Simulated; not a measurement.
System: C chain started as a zigzag, one C replaced by B.

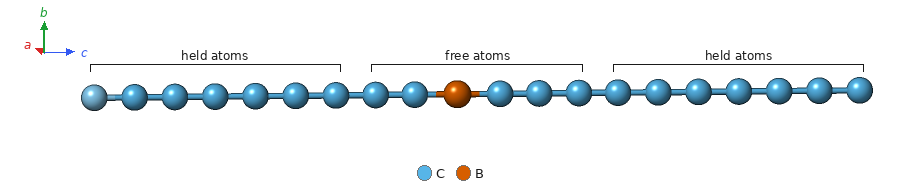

The structure (carbon blue, boron orange). Some periodic images of atoms are drawn too.

The cell holds 18 atoms: 17 C and 1 B. Cell: a = 9.000 Å, b = 7.500 Å, c = 22.954 Å, α = 90.0°, β = 90.0°, γ = 90.0°. Regions: held atoms, 12 atoms (12 C); free atoms, 6 atoms (5 C and 1 B). Vacuum lies along a and b. The structure's axis is c.

```xyz
18
Lattice="9.0000 0.0000 0.0000 0.0000 7.5000 0.0000 0.0000 0.0000 22.9543" Properties=species:S:1:pos:R:3
C     4.5000    3.7500    0.0000
C     4.5000    3.7500    1.2752
C     4.5000    3.7500    2.5505
C     4.5000    3.7500    3.8257
C     4.5000    3.7500    5.1010
C     4.5000    3.7500    6.3762
C     4.5000    3.7500    7.6320
C     4.5000    3.7500    8.8701
B     4.5000    3.7500   10.2187
C     4.5000    3.7500   11.5700
C     4.5000    3.7500   12.8049
C     4.5000    3.7500   14.0654
C     4.5000    3.7500   15.3029
C     4.5000    3.7500   16.5781
C     4.5000    3.7500   17.8534
C     4.5000    3.7500   19.1286
C     4.5000    3.7500   20.4039
C     4.5000    3.7500   21.6791
```

Method: DFT LDA, plane waves, PAW; transmission of a junction in a chain. Settings: cutoff 420 eV, 1×1×6 k-mesh, Fermi-Dirac occupations, smearing width 0.05 eV, defect one C replaced by B. The largest term of its error estimate for the conductance is 25 %.

What does the calculation give for the transmission against energy?

Each channel passes at most one electron wave, so a value between whole numbers means that at least one channel is partly reflected. The transmission at the Fermi level comes to 0.659.

The transmission, one spin by energy, zero at the Fermi level:

```tsv
energy (eV)	transmission, one spin
-2.0000	1.13
-1.7550	1.18
-1.5100	1.24
-1.2650	1.30
-0.9850	1.37
-0.7400	1.42
-0.4950	1.47
-0.2850	1.49
-0.2500	1.49
-0.0050	0.769
0.0650	1.92
0.2400	1.71
0.4850	1.71
0.7650	1.74
1.0100	1.77
1.2550	1.80
1.5000	1.82
1.7450	1.85
```

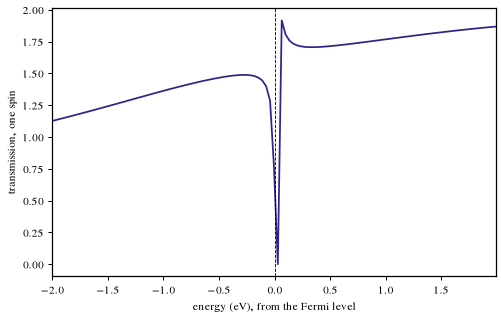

Transmission, one spin, plotted against energy.

Run time: 46 s on 4 threads of Intel Xeon Platinum 8488C (Sapphire Rapids), shared host (SCF, transmission and DOS, LDA, BC17, 18 atoms, k-mesh 1×1×6, cutoff 420 eV).

[Logs are printed without paths, hosts, clocks, repeated set-up lines and the standing remarks that a program may print on its own settings, such as how far it seeks lower states.]

[Hosts, paths, dates, database ids (printed as entryN), source tags and the programs' standing remarks are cut or masked in the printed files.]
